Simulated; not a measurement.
# Simulated STM of Ag(110)-(2x1)-S added row

Aim: Tersoff-Hamann images and vacuum spectra of Ag(110)-(2x1)-S added row.

Method: plane-wave DFT, PBE, built-in PAW, in the first sound run; inputs show where later runs differ.

**1. The starting structure**

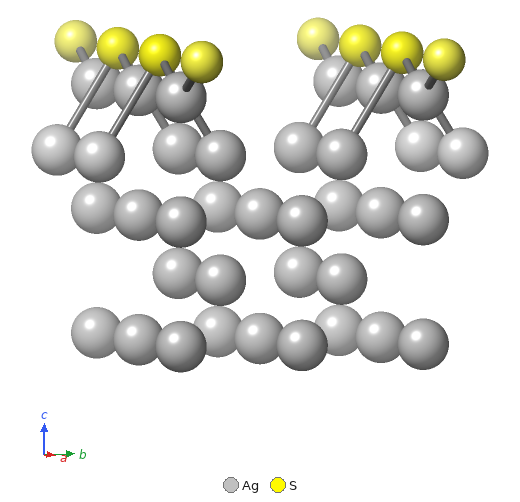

The cell as given, from the side, with the c axis up (silver light grey, sulfur yellow). 2×1×1 cells are drawn. Some periodic images of atoms are drawn too.

The cell holds 10 atoms: 9 Ag and 1 S. Cell: a = 4.090 Å, b = 5.784 Å, c = 23.684 Å, α = 90.0°, β = 90.0°, γ = 90.0°. Vacuum lies along c.

**2. Relaxation**

The structure is relaxed first, because levels and dipoles at a surface follow the positions of the outer atoms.

Input file input.yaml:

```yaml
crystal:
  lattice:
    - [4.09, 0.0, 0.0]
    - [0.0, 5.7841334701, 0.0]
    - [0.0, 0.0, 23.6841334701]
  atoms:
    - { symbol: Ag, position: [0.0, 0.0, 0.3588900565] }
    - { symbol: Ag, position: [0.0, 0.5, 0.3588900565] }
    - { symbol: Ag, position: [0.5, 0.25, 0.4199449974] }
    - { symbol: Ag, position: [0.5, 0.75, 0.4199449974] }
    - { symbol: Ag, position: [0.0, 0.0, 0.4809999382] }
    - { symbol: Ag, position: [0.0, 0.5, 0.4809999382] }
    - { symbol: Ag, position: [0.5, 0.25, 0.542054879] }
    - { symbol: Ag, position: [0.5, 0.75, 0.542054879] }
    - { symbol: Ag, position: [0.0, 0.0, 0.6031098198] }
    - { symbol: S, position: [0.5, 0.0, 0.6411099435] }
kpoints:
  mp_grid: { grid: [7, 5, 1] }
hamiltonian:
  xc: pbe
scf:
  occupations: { method: fermi_dirac, width: 0.1 }
  convergence: { dr2_threshold: 1.0e-08 }
efield:
  axis: 3
  dipole_correction: true
  ramp_position: 0.97
  ramp_width: 0.06
relax:
  f_tol: 0.015
  max_steps: 90
  constraints: [{ sites: [0, 1, 2, 3] }]
output:
  write_potential: true
  write_density: true
  volumetric_format: npy
```

Started as:

```bash
dft run input.yaml --threads 4 --pin off --max-ram 6144MiB --backend cpu --events-out ev --progress --plain --runs-dir out
```

Numbers of over 12 decimals in the logs are rounded to 6 here.

Output:

```text
Engine: dft, aarch64-unknown-linux-gnu
Pseudopotentials: kind: paw
Pseudopotential: Ag, paw, valence charge 19, recommended cutoff 420 eV (normal), Ag.paw
Pseudopotential: S, paw, valence charge 6, recommended cutoff 420 eV (normal), S.paw
Functional definition: PBE
  parameter kappa = 0.804
  parameter beta = 0.066725
  exchange = pbe_x(kappa = kappa, mu = beta*pi^2/3)
  correlation = pbe_c(beta = beta)
Crystal: 10 atoms, lattice volume = 560.298 Å³
Basis set: ecut = 420 eV, 10945 PW (Γ), exchange–correlation on 60×80×320 points (8 copies of the dense FFT grid, shifted against one another)
Bands: 107, of which v1, the nominal top of the filled ones, is band 89 counted from 1 (88 counted from 0)
Symmetry: 4 space group operations
Space group: Pmm2 (ITA 25), of the structure as read, at distance tolerance 8.2e-5 Å
k-points: 12 of 35
Non-local potential: Ag, projectors of the file, l = 0: 3, l = 1: 2, l = 2: 2, l = 3: 1
Non-local potential: S, projectors of the file, l = 0: 2, l = 1: 2, l = 2: 2
PAW form: soft (Blöchl's): semilocal exchange-correlation on the pseudo side does not see the compensation charge
PAW one-centre angular grid: Ag, 590 points (default); XC on 64 Gauss nodes
PAW one-centre angular grid: S, 110 points (default); XC on 64 Gauss nodes
Initial density: superposition of atomic densities (neutral atoms: chi_scale 0, normalization atom), corrected by the library's trained network
Initial wavefunctions: pseudopotential atomic-orbital guess
Functional: x = pbe(κ = 0.804, μ = 0.219515), c = pbe(β = 0.066725)
SCF iter   1: F=—  HF=-69214.662112 eV  |F-HF|=—  |Δ(HF+E_count)|=         —  Δρ=2.05e-3  dr2=8.47e-2  ethr=1.77e-3  p=-0.209 e·Å  D=-6.74e-2 V/Å  ΔV_dip=1.60 eV  dr2_dipole=6.87e-3  V_vac-E_F(+/−)=5.65/4.05 eV  ⟨swp⟩=7.9  Hψ=5499  notcnv=0  defer=46
efield: sawtooth ramp at fractional position 0.9700 (set: `efield.ramp_position`, or a place that a band, a saddle search or an elastic batch's reference lends), width 0.0600; the density the first Hamiltonian is built on has a dipole p = -0.209 e·Å; the dipole correction subtracts the counter field D = -6.74e-2 V/Å, which shifts the + side's vacuum level by +1.60 eV against the − side's; the planar-averaged density in the ramp window peaks in size at 4.8e-6 e/Å³
preconditioner: auto → LDOS  [metal: Δε(μ)=0.033 eV  Ē_g=8.947 eV  σ=0.100 eV  W_gap=0.08  n_scr=118 (ndim 8)  ℏωp=16.1 eV  f_vac=0.635  D(μ)=3.70/eV (n_scr^D=10)  β→1.0]
SCF iter   2: F=—  HF=-69214.675490 eV  |F-HF|=—  |Δ(HF+E_count)|=   1.34e-2  Δρ=1.80e-3  dr2=1.95e-2  ethr=4.78e-5  p=-0.205 e·Å  D=-6.61e-2 V/Å  ΔV_dip=1.57 eV  dr2_dipole=1.95e-4  V_vac-E_F(+/−)=5.72/4.16 eV  ⟨swp⟩=2.7  Hψ=2972  notcnv=0  defer=94
SCF iter   3: F=—  HF=-69214.671463 eV  |F-HF|=—  |Δ(HF+E_count)|=   4.03e-3  Δρ=6.55e-4  dr2=2.19e-3  ethr=1.10e-5  p=-0.206 e·Å  D=-6.65e-2 V/Å  ΔV_dip=1.57 eV  dr2_dipole=2.57e-6  V_vac-E_F(+/−)=5.72/4.15 eV  ⟨swp⟩=2.0  Hψ=2295  notcnv=0  defer=94
SCF iter   4: F=—  HF=-69214.670963 eV  |F-HF|=—  |Δ(HF+E_count)|=   5.00e-4  Δρ=9.51e-5  dr2=7.92e-5  ethr=1.24e-6  p=-0.205 e·Å  D=-6.63e-2 V/Å  ΔV_dip=1.57 eV  dr2_dipole=6.51e-6  V_vac-E_F(+/−)=5.72/4.15 eV  ⟨swp⟩=2.4  Hψ=2165  notcnv=0  defer=94
SCF iter   5: F=—  HF=-69214.671106 eV  |F-HF|=—  |Δ(HF+E_count)|=   1.43e-4  Δρ=3.90e-5  dr2=1.25e-5  ethr=4.47e-8  p=-0.204 e·Å  D=-6.60e-2 V/Å  ΔV_dip=1.56 eV  dr2_dipole=2.17e-6  V_vac-E_F(+/−)=5.72/4.16 eV  ⟨swp⟩=2.0  Hψ=2208  notcnv=0  defer=94
SCF iter   6: F=—  HF=-69214.671183 eV  |F-HF|=—  |Δ(HF+E_count)|=   7.69e-5  Δρ=1.03e-5  dr2=1.95e-6  ethr=7.06e-9  p=-0.204 e·Å  D=-6.60e-2 V/Å  ΔV_dip=1.56 eV  dr2_dipole=6.48e-7  V_vac-E_F(+/−)=5.72/4.16 eV  ⟨swp⟩=2.0  Hψ=1905  notcnv=0  defer=93
SCF iter   7: F=—  HF=-69214.671184 eV  |F-HF|=—  |Δ(HF+E_count)|=   7.76e-7  Δρ=5.64e-6  dr2=2.74e-7  ethr=1.10e-9  p=-0.204 e·Å  D=-6.59e-2 V/Å  ΔV_dip=1.56 eV  dr2_dipole=2.91e-8  V_vac-E_F(+/−)=5.72/4.16 eV  ⟨swp⟩=2.0  Hψ=1808  notcnv=0  defer=93
SCF iter   8: F=—  HF=-69214.671184 eV  |F-HF|=—  |Δ(HF+E_count)|=   1.49e-8  Δρ=1.16e-6  dr2=1.31e-8  ethr=1.55e-10  p=-0.204 e·Å  D=-6.59e-2 V/Å  ΔV_dip=1.56 eV  dr2_dipole=1.03e-9  V_vac-E_F(+/−)=5.72/4.16 eV  ⟨swp⟩=2.0  Hψ=1816  notcnv=0  defer=93
SCF iter   9: F=-69214.671184 eV  HF=-69214.671184 eV  |F-HF|=8.18e-9  |Δ(HF+E_count)|=   5.25e-8  Δρ=5.43e-7  dr2=2.64e-9  ethr=5.65e-12  p=-0.204 e·Å  D=-6.59e-2 V/Å  ΔV_dip=1.56 eV  dr2_dipole=1.25e-10  V_vac-E_F(+/−)=5.72/4.16 eV  ⟨swp⟩=9.0  Hψ=7718  notcnv=0
SCF 1 converged in 9 iterations: F = -69214.671184 eV  dr2 = 2.64e-9
  greatest PAW one-centre occupation: 1.000 electrons in one spin orbital (limit 2), on the Ag atom at site 8 (counted from 0), in its partial waves of l = 0
relax step   1: F+E_penalty+E_count = -69214.67118407 eV  Δ(F+E_penalty+E_count) = +0.000e0 eV  max|allowed force component| = 4.670e-1 eV/Å  Δτ_max = 0.0000 Å  (9 SCF iters, accepted)
Initial density: handed on by an earlier stage of this run
Initial wavefunctions: those handed on with the density
iter 1 solved again at ethr=2.46e-5 eV; its pass at ethr=3.10e-3 eV (dr2=4.35e-2 eV) is discarded
SCF iter   1: F=—  HF=-69214.727625 eV  |F-HF|=—  |Δ(HF+E_count)|=         —  Δρ=2.57e-3  dr2=3.67e-2  ethr=2.46e-5  p=-0.204 e·Å  D=-6.59e-2 V/Å  ΔV_dip=1.56 eV  dr2_dipole=6.38e-4  V_vac-E_F(+/−)=5.72/4.16 eV  ⟨swp⟩=2.0  Hψ=5061  notcnv=0  defer=90
efield: sawtooth ramp at fractional position 0.9700 (set: `efield.ramp_position`, or a place that a band, a saddle search or an elastic batch's reference lends), width 0.0600; the density the first Hamiltonian is built on has a dipole p = -0.204 e·Å; the dipole correction subtracts the counter field D = -6.59e-2 V/Å, which shifts the + side's vacuum level by +1.56 eV against the − side's; the planar-averaged density in the ramp window peaks in size at 5.2e-7 e/Å³
preconditioner: auto → LDOS  [metal: Δε(μ)=0.071 eV  Ē_g=8.909 eV  σ=0.100 eV  W_gap=0.17  n_scr=118 (ndim 8)  ℏωp=16.1 eV  f_vac=0.631  D(μ)=4.05/eV (n_scr^D=14)  β→1.0]
SCF iter   2: F=—  HF=-69214.726948 eV  |F-HF|=—  |Δ(HF+E_count)|=   6.78e-4  Δρ=1.92e-3  dr2=3.83e-2  ethr=2.07e-5  p=-0.206 e·Å  D=-6.65e-2 V/Å  ΔV_dip=1.58 eV  dr2_dipole=2.48e-3  V_vac-E_F(+/−)=5.73/4.15 eV  ⟨swp⟩=2.2  Hψ=2178  notcnv=0  defer=90
SCF iter   3: F=—  HF=-69214.717888 eV  |F-HF|=—  |Δ(HF+E_count)|=   9.06e-3  Δρ=3.40e-4  dr2=1.07e-3  ethr=2.07e-5  p=-0.204 e·Å  D=-6.59e-2 V/Å  ΔV_dip=1.56 eV  dr2_dipole=2.13e-4  V_vac-E_F(+/−)=5.71/4.15 eV  ⟨swp⟩=2.0  Hψ=1921  notcnv=0  defer=90
[...]
SCF iter   4: F=—  HF=-69214.732591 eV  |F-HF|=—  |Δ(HF+E_count)|=   2.27e-5  Δρ=5.13e-5  dr2=3.09e-5  ethr=8.77e-8  p=-0.215 e·Å  D=-6.96e-2 V/Å  ΔV_dip=1.65 eV  dr2_dipole=3.87e-7  V_vac-E_F(+/−)=5.79/4.14 eV  ⟨swp⟩=3.0  Hψ=2695  notcnv=0  defer=98
SCF iter   5: F=—  HF=-69214.732729 eV  |F-HF|=—  |Δ(HF+E_count)|=   1.39e-4  Δρ=1.38e-5  dr2=2.34e-6  ethr=1.75e-8  p=-0.215 e·Å  D=-6.96e-2 V/Å  ΔV_dip=1.65 eV  dr2_dipole=1.29e-8  V_vac-E_F(+/−)=5.79/4.14 eV  ⟨swp⟩=2.1  Hψ=1811  notcnv=0  defer=98
SCF iter   6: F=—  HF=-69214.732755 eV  |F-HF|=—  |Δ(HF+E_count)|=   2.54e-5  Δρ=5.53e-6  dr2=2.13e-7  ethr=1.32e-9  p=-0.215 e·Å  D=-6.96e-2 V/Å  ΔV_dip=1.65 eV  dr2_dipole=1.32e-9  V_vac-E_F(+/−)=5.79/4.14 eV  ⟨swp⟩=2.0  Hψ=1877  notcnv=0  defer=98
SCF iter   7: F=—  HF=-69214.732755 eV  |F-HF|=—  |Δ(HF+E_count)|=   1.35e-7  Δρ=1.74e-6  dr2=2.39e-8  ethr=1.20e-10  p=-0.216 e·Å  D=-6.96e-2 V/Å  ΔV_dip=1.65 eV  dr2_dipole=1.05e-9  V_vac-E_F(+/−)=5.79/4.14 eV  ⟨swp⟩=2.0  Hψ=2193  notcnv=0  defer=98
SCF iter   8: F=-69214.732755 eV  HF=-69214.732755 eV  |F-HF|=1.22e-8  |Δ(HF+E_count)|=   1.62e-8  Δρ=5.01e-7  dr2=1.88e-9  ethr=5.65e-12  p=-0.216 e·Å  D=-6.96e-2 V/Å  ΔV_dip=1.65 eV  dr2_dipole=1.98e-10  V_vac-E_F(+/−)=5.79/4.14 eV  ⟨swp⟩=8.9  Hψ=7909  notcnv=0
SCF 3 converged in 8 iterations: F = -69214.732755 eV  dr2 = 1.88e-9
relax step   3: F+E_penalty+E_count = -69214.73275491 eV  Δ(F+E_penalty+E_count) = -1.468e-2 eV  max|allowed force component| = 5.277e-2 eV/Å  Δτ_max = 0.0563 Å  (8 SCF iters, accepted)
SCF iter   1: F=—  HF=-69214.733352 eV  |F-HF|=—  |Δ(HF+E_count)|=         —  Δρ=3.45e-4  dr2=6.01e-4  ethr=6.99e-6  p=-0.216 e·Å  D=-6.96e-2 V/Å  ΔV_dip=1.65 eV  dr2_dipole=4.91e-5  V_vac-E_F(+/−)=5.79/4.14 eV  ⟨swp⟩=3.2  Hψ=2405  notcnv=0  defer=98
efield: sawtooth ramp at fractional position 0.9700 (set: `efield.ramp_position`, or a place that a band, a saddle search or an elastic batch's reference lends), width 0.0600; the density the first Hamiltonian is built on has a dipole p = -0.216 e·Å; the dipole correction subtracts the counter field D = -6.96e-2 V/Å, which shifts the + side's vacuum level by +1.65 eV against the − side's; the planar-averaged density in the ramp window peaks in size at 5.7e-7 e/Å³
preconditioner: auto → LDOS  [metal: Δε(μ)=0.016 eV  Ē_g=8.938 eV  σ=0.100 eV  W_gap=0.04  n_scr=118 (ndim 8)  ℏωp=16.1 eV  f_vac=0.632  D(μ)=4.14/eV (n_scr^D=14)  β→1.0]
SCF iter   2: F=—  HF=-69214.733282 eV  |F-HF|=—  |Δ(HF+E_count)|=   6.96e-5  Δρ=2.32e-4  dr2=4.92e-4  ethr=3.40e-7  p=-0.217 e·Å  D=-7.01e-2 V/Å  ΔV_dip=1.66 eV  dr2_dipole=6.29e-5  V_vac-E_F(+/−)=5.79/4.13 eV  ⟨swp⟩=3.0  Hψ=2964  notcnv=0  defer=98
SCF iter   3: F=—  HF=-69214.733185 eV  |F-HF|=—  |Δ(HF+E_count)|=   9.77e-5  Δρ=2.77e-5  dr2=7.57e-6  ethr=2.78e-7  p=-0.217 e·Å  D=-6.99e-2 V/Å  ΔV_dip=1.66 eV  dr2_dipole=7.45e-7  V_vac-E_F(+/−)=5.79/4.13 eV  ⟨swp⟩=2.1  Hψ=2077  notcnv=0  defer=98
SCF iter   4: F=—  HF=-69214.733374 eV  |F-HF|=—  |Δ(HF+E_count)|=   1.90e-4  Δρ=1.51e-5  dr2=2.36e-6  ethr=4.28e-9  p=-0.217 e·Å  D=-7.00e-2 V/Å  ΔV_dip=1.66 eV  dr2_dipole=1.08e-7  V_vac-E_F(+/−)=5.79/4.13 eV  ⟨swp⟩=2.7  Hψ=1965  notcnv=0  defer=98
SCF iter   5: F=—  HF=-69214.733374 eV  |F-HF|=—  |Δ(HF+E_count)|=   3.05e-7  Δρ=5.09e-6  dr2=2.15e-7  ethr=1.33e-9  p=-0.217 e·Å  D=-7.00e-2 V/Å  ΔV_dip=1.66 eV  dr2_dipole=5.75e-9  V_vac-E_F(+/−)=5.79/4.13 eV  ⟨swp⟩=2.2  Hψ=1831  notcnv=0  defer=98
SCF iter   6: F=-69214.733374 eV  HF=-69214.733374 eV  |F-HF|=2.46e-8  |Δ(HF+E_count)|=   4.34e-8  Δρ=1.27e-6  dr2=9.34e-9  ethr=5.65e-12  p=-0.217 e·Å  D=-7.00e-2 V/Å  ΔV_dip=1.66 eV  dr2_dipole=2.83e-11  V_vac-E_F(+/−)=5.79/4.13 eV  ⟨swp⟩=7.7  Hψ=9298  notcnv=0
SCF 4 converged in 6 iterations: F = -69214.733374 eV  dr2 = 9.34e-9
relax step   4: F+E_penalty+E_count = -69214.73337407 eV  Δ(F+E_penalty+E_count) = -6.192e-4 eV  max|allowed force component| = 1.273e-2 eV/Å  Δτ_max = 0.0164 Å  (6 SCF iters, accepted)
NSCF: frozen V_eff on 12 k-points
the band table was solved once a step of the walk had ended and its energy, with any forces and stress, was formed, with the checks that follow a solve (7288 applications of the Hamiltonian). They found nothing against the state; the energy, forces and stress were not computed again (output.eigenvalues in the input reference)
WARN: The output density's exchange-correlation potential varies sharply where the density is thin. Do not read a vacuum level from v_tot or v_xc, or from such a field of the output density. On a cell that repeats whose density bears no net charge and no dipole along the vacuum's axis use v_es (v_loc + v_h of the components); under efield.dipole_correction with no amplitude use v_es + v_field, which holds any externa [...]
SCF converged after 6 iterations
Free energy (F): -69214.733374 eV
Harris-Foulkes:  -69214.733374 eV  (|F-HF|=2.46e-8)
Internal energy: -69214.603680 eV  (E = F + TS)
E sigma→0 (E₀):  -69214.668527 eV
Entropy (-TS):   -0.129694 eV (-12.969 meV/atom)
Fermi energy:    1.519098 eV
Dipole field:    D = -0.069955 V/Å  (p = -0.216610 e·Å, saw-weighted, corrected)
Work function:   Φ+ = 5.7905 eV   Φ− = 4.1337 eV
Levels:          The Fermi level and band energies are counted from a zero that moves with the ramp; work functions are not
--- Per-component energies (eV) ---
  E_band       = -4803.855040
  E_kinetic    = 4850.904924
  E_local      = -254724.111074  (includes V_loc(G=0)·N_el)
  E_nonlocal   = 751.481539
  E_hartree    = 125116.870207
  E_xc         = -1756.192466
  E_vxc        = -2194.726535  (∫ρ·V_xc dr)
  E_paw        = -35721.366827  (= ΣΔE_a)
  E_vpaw       = -3713.668122  (= ΣTr[D̂ρ^β])
  E_aug_tail   = 0.002887  (compensation charges beyond the density's cutoff)
  E_efield     = 0.007576  (sawtooth field / dipole correction)
  E_vefield    = -7.455015  (∫n·V_field dr)
  E_ewald      = 92267.799554
  E_smearing   = -0.129694  (= −TS)
  E_closure    = 0.000000  (closes the sum)
  Σ components = -69214.733374   (vs F -69214.733374, Δ=0.00e0)
--- Forces (eV/Å), atoms counted from 1 ---
  atom   1  Ag     0.00000000     0.00000000     0.07820152
  atom   2  Ag     0.00000000     0.00000000     0.09567117
  atom   3  Ag     0.00000000     0.10153244    -0.08556499
  atom   4  Ag     0.00000000    -0.10153244    -0.08556499
  atom   5  Ag     0.00000000     0.00000000    -0.00673423
  atom   6  Ag     0.00000000     0.00000000     0.00189415
  atom   7  Ag     0.00000000     0.01273297    -0.00595167
  atom   8  Ag     0.00000000    -0.01273297    -0.00595167
  atom   9  Ag     0.00000000     0.00000000     0.00814540
  atom  10  S      0.00000000     0.00000000     0.00585527
  max |Σ_I F_I| component: 5.16e-8 eV/Å
--- Band table (eV; the first three rows and the last of 12) ---
  k-point 0: bands = [... 85 lower, 0.2658, 1.3058, 1.4585, 1.5294, 2.0861, 2.9462, 3.0988, 4.3051, ... 14 higher]
  k-point 1: bands = [... 85 lower, -0.1337, 0.3375, 1.3785, 1.4482, 2.3687, 3.7548, 3.8537, 4.5119, ... 14 higher]
  k-point 2: bands = [... 85 lower, -0.9571, 0.2320, 1.0941, 1.4752, 2.6100, 3.3006, 4.9659, 5.5961, ... 14 higher]
  k-point 11: bands = [... 85 lower, 0.1020, 0.6362, 0.8235, 1.3278, 1.5457, 2.1569, 2.7259, 3.5753, ... 14 higher]
--- Relaxed structure (4 steps of the walk, 4 accepted, 0 SCFs on fresh bases) ---
  F+E_penalty+E_count = -69214.73337407 eV   max|allowed force component| = 1.273e-2 eV/Å
  atoms:
    - { symbol: Ag, position: [0.0, 0.0, 0.358890] }
    - { symbol: Ag, position: [0.0, 0.500000, 0.358890] }
    - { symbol: Ag, position: [0.500000, 0.250000, 0.419945] }
    - { symbol: Ag, position: [0.500000, 0.750000, 0.419945] }
    - { symbol: Ag, position: [0.0, 0.0, 0.480908] }
    - { symbol: Ag, position: [0.0, 0.500000, 0.485004] }
    - { symbol: Ag, position: [0.500000, 0.254468, 0.546201] }
    - { symbol: Ag, position: [0.500000, 0.745532, 0.546201] }
    - { symbol: Ag, position: [0.0, 0.0, 0.601012] }
    - { symbol: S, position: [0.500000, 0.0, 0.644729] }
```

The job ended after 65 s (4 threads of Arm Neoverse V2, shared host; peak memory 1.6 GiB).

This run has no spin polarisation although its electron count is odd.

Step by step:

```tsv
step	energy less that of the first step (eV)	largest force component (eV/Å)
1	0.0000	0.4670
2	-0.0469	0.3288
3	-0.0616	0.0528
4	-0.0622	0.0127
```

The run keeps the 4 symmetry operations that it works with, so distortions that break them were not tested.

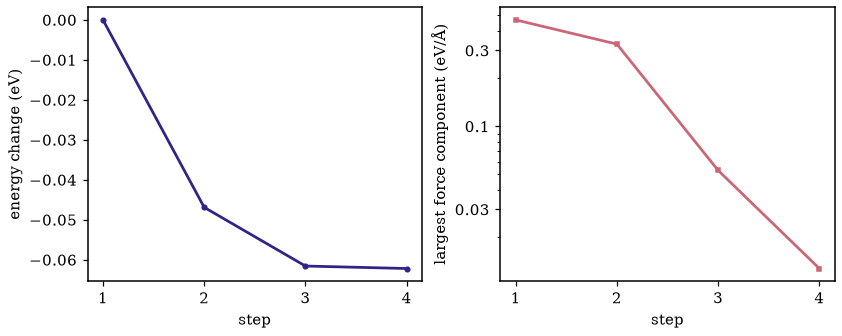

Energy and largest force along the relaxation.

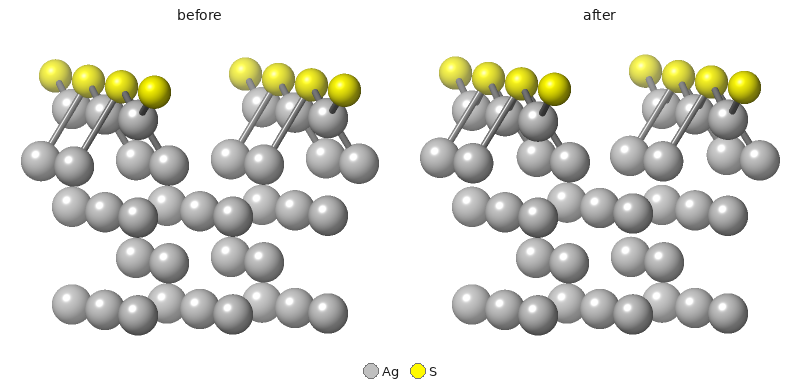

Before and after, at one scale.

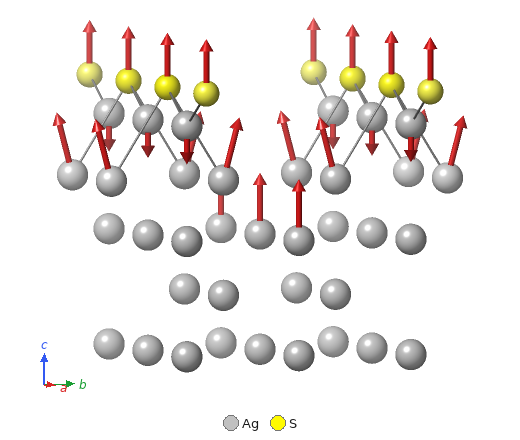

Displacements in the relaxation, exaggerated; the longest in the cell stands for 0.10 Å. 2×1×1 cells are drawn. Some periodic images of atoms are drawn too.

The atoms that moved most (Å):

```tsv
atom	dx	dy	dz	length
Ag8	0.000	-0.026	0.098	0.102
Ag7	0.000	0.026	0.098	0.102
Ag6	0.000	0.000	0.095	0.095
S10	0.000	0.000	0.086	0.086
Ag9	0.000	0.000	-0.050	0.050
```

This step gave:

```yaml
energy_at_zero_smearing: -69214.6685 eV
work_function_upper_face: 5.791 eV
work_function_lower_face: 4.134 eV
dipole_along_the_normal: -0.2166 e·Å
step_between_the_vacuum_levels: 1.657 eV
```

The relaxation took 4 steps and lowered the energy by 0.062 eV; the largest force on the free atoms ends at 0.013 eV/Å.

The work function of the upper face is 5.79 eV.

[end of part 1 of 3]

[Logs are printed without paths, hosts, clocks, repeated set-up lines and the standing remarks that a program may print on its own settings, such as how far it seeks lower states.]

[Hosts, paths, dates, database ids (printed as entryN), source tags and the programs' standing remarks are cut or masked in the printed files.]
